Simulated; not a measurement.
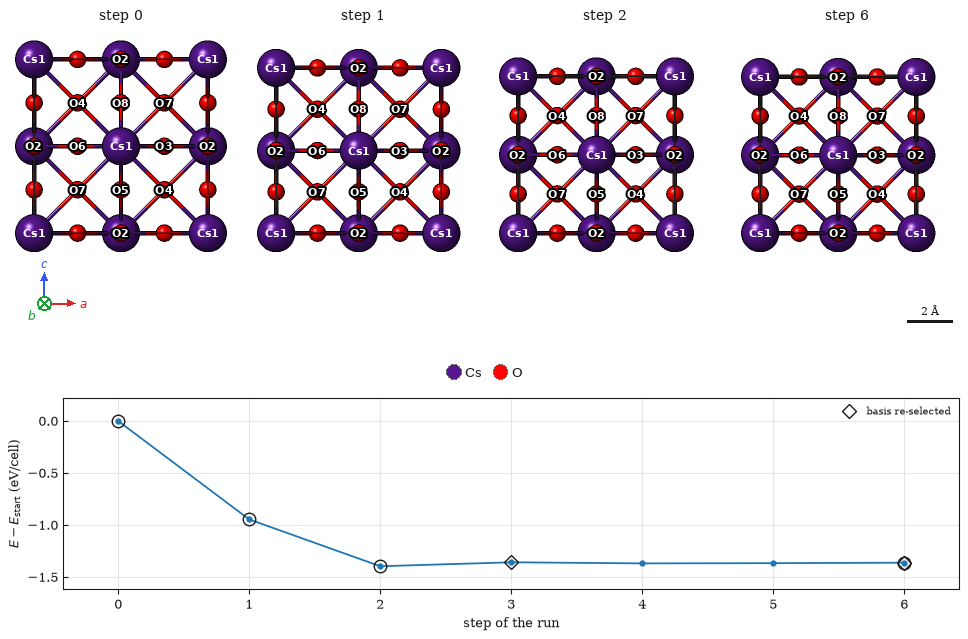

Frames of a relaxation of crystalline CsO₇ (a generated structure, set up in Fm-3m) (coarse preliminary run), marked on the history of the run. Style: ball-and-stick. Shown: the conventional cell (4 times the calculation's cell), along the b axis. Lengths and directions refer to the drawn axes.

Method: DFT PBE, scalar-relativistic, plane waves, PAW. Set-up: plane-wave cutoff 420 eV; k-point mesh 4 × 4 × 4; occupations gaussian; smearing width 0.1 eV; no spin polarisation; cell and atoms relaxed; force threshold 0.04 eV/Å; at most 70 steps.

> Describe the path.

No atom moves by more than 0.005 Å relative to the cell. The volume changes by −27.3 %, with a = b = c 7.784 → 6.997 Å (−10.1 %). Some distances before and after: Cs1–O3 2.752 → 2.474 Å. The space group stays Fm-3m (No. 225). After 4 accepted moves (6 points after the start) the energy has fallen by 1.362 eV per cell of the calculation. All forces vanish by symmetry, so only the cell relaxes. Pressure: −9.56 GPa at the start and −0.07 GPa at the end. At 2 points the geometry stayed and the basis and grid were re-selected for the new cell (energy shift of 37.8 meV per cell of the calculation at most each time). Energy changes below include the shifts from bases selected anew. From step 0 to 1: volume −13.9 %, energy −0.946 eV per cell of the calculation. From step 1 to 2: volume −14.6 %, energy −0.450 eV per cell of the calculation. From step 2 to 6: volume −1.2 %, energy +34.1 meV per cell of the calculation.

Limits of the set-up: an odd number of electrons was run without spin polarisation, which fails if the electron would localise.

The PBE cell relaxation behind this (8 atoms in its input) took 8 s on one thread of Intel Xeon 6975P-C (Granite Rapids). Command: `dft run input.yaml --threads 1 --pin off --max-ram 2048MiB --backend cpu --events-out ev --progress --plain --runs-dir out`. The host was shared, so the time is rough. The program was a development build.
